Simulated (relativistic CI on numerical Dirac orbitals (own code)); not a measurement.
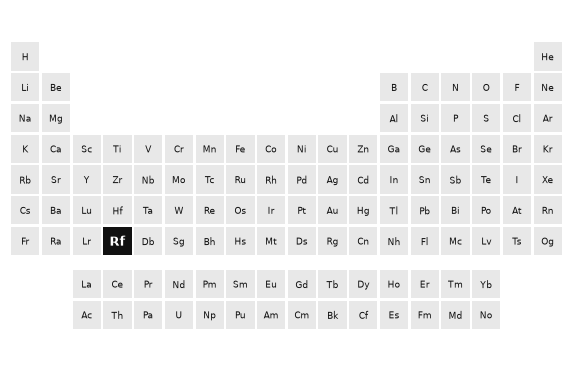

Fig. 1: The place of rutherfordium in the periodic table.

**Relativistic CI calculation, with input and output: Rf²⁺**

Rf²⁺. Level asked for: Dirac-Coulomb-Breit CI, KLI orbitals optimised for each configuration, model QED (radiative potential, 1s self-energy scaled to tabulated hydrogen-like ionisation energies), numerical settings as typed (relativistic CI on numerical Dirac orbitals, in-house).

### Input
```
atom Rf  Z=104  charge=2  electrons=102
nucleus A=267  rms_radius_fm=5.9532
hamiltonian dirac-coulomb  breit=on  qed=on  c_scale=0.05
orbitals kli  potential=per-configuration
slater_scale 1
correlation none
mixing on
grid step=0.0125 r_max=107.9
scf mixing=0.4 start=green max_iterations=74 tolerance=2e-08 node_fill=0.05
configurations
  [Rn] 5f14 7s2
  [Rn] 5f14 6d 7s
end
```

Hardware: 1 CPU thread, shared host.

Launched within a batch (the task file carries these settings):
```bash
python <driver script> task.json out
```

The program writes its results to a structured record and prints no log; tables and figures of this report are taken from that record.

### What the run reported

```tsv
quantity	value
outcome	not converged
```

### Diagnosis

One thing in this input was made wrong on purpose: speed of light. The run did not meet its convergence test, so its last values are not results. Caveats: SCF of 1s2 2s2 2p6 3s2 3p6 3d10 4s2 4p6 4d10 4f14 5s2 5p6 5d10 5f14 6s2 6p6 7s2 stopped: an orbital could not be found.
